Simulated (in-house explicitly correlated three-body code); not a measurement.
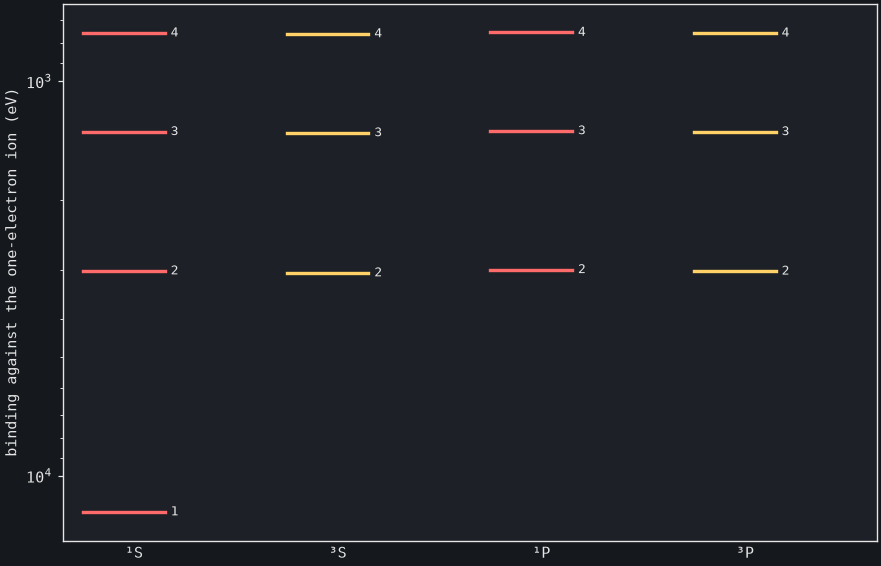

Two electrons around a point charge Z = 30.748. Computed variationally in 260 exponentially correlated functions with an in-house code, non-relativistic, converged to about 10⁻⁸ of the energy. The plot shows the bound S and P states that converged, by term and principal number n, on a logarithmic scale of binding.

Describe the level scheme.

Answer. The ground state is bound by 12.34 keV. The n = 2 states drawn run, from the deepest, 2 ³S (3060 eV), 2 ³P (3029 eV), 2 ¹S (3025 eV), 2 ¹P (3003 eV). Exchange puts 2 ³S below 2 ¹S by 34.9 eV and 2 ³P below 2 ¹P by 26.3 eV. Quantum defects n − (Z − 1)/√(2 E(binding)): 2 ³S 0.016, 2 ³P 0.006, 2 ¹S 0.005, 2 ¹P −0.002.

Cost: the run behind this took 76 s of wall time on one thread of Arm Neoverse N1. The host was shared, so the time is rough.
